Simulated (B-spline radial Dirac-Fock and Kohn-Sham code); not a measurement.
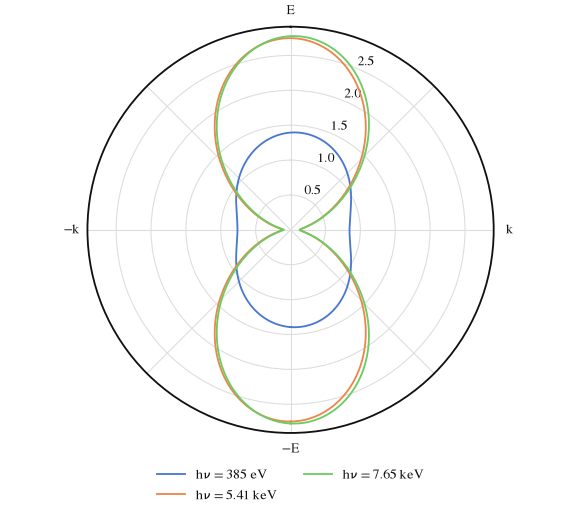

Angular distribution of photoelectrons from P3 (6p3/2) in the plane of the polarisation E (up) and the photon direction k (right), relative to an isotropic one. System: protactinium in charge state +5 (Pa⁵⁺). Method: a Dirac–Hartree–Slater potential; 1 + βP₂(cos θ) + (δ + γ cos²θ) sin θ cos φ with E1 and E1–E2 terms (computed with a radial B-spline solver).

**What are β, γ and δ at 7.65 keV?**

β = 1.776, γ = 0.116, δ = 0.018.
